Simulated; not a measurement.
# Electrostatic potential of CrCl₃ bilayer

CrCl₃ bilayer between vacuum on both sides (PBEsol+U-D3(BJ), 12 × 12 k-points in the plane). The curve is the electrostatic potential energy of an electron, averaged over planes parallel to the surface; zero is the valence edge.

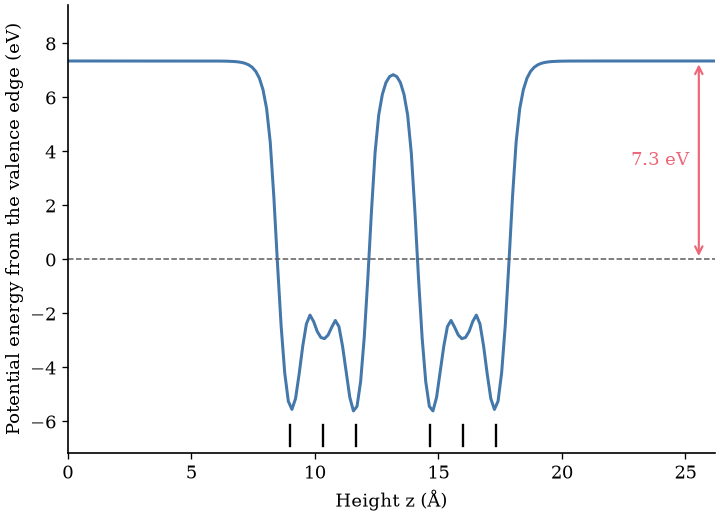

Away from the layers the potential is flat, and its height above the valence edge is the ionisation energy: 7.3 eV on both faces. The ticks at the foot mark the six atomic layers, 8.3 Å from the first to the last. Near the atoms the curve depends on how their cores are smoothed; only its flat parts count here. PBEsol puts the valence edge too high as a rule, so measured ionisation energies tend to be larger. Whether such a sheet can be made isn't tested here.

Values given without a source come from calculations.

The run (SCF, bands and DOS, PBEsol+U-D3(BJ), spin-polarised, CrCl3, 16 atoms, k-mesh 12×12×1, cutoff 420 eV) took 2.7 min on 4 threads of Intel Xeon Platinum 8488C (Sapphire Rapids), shared host.
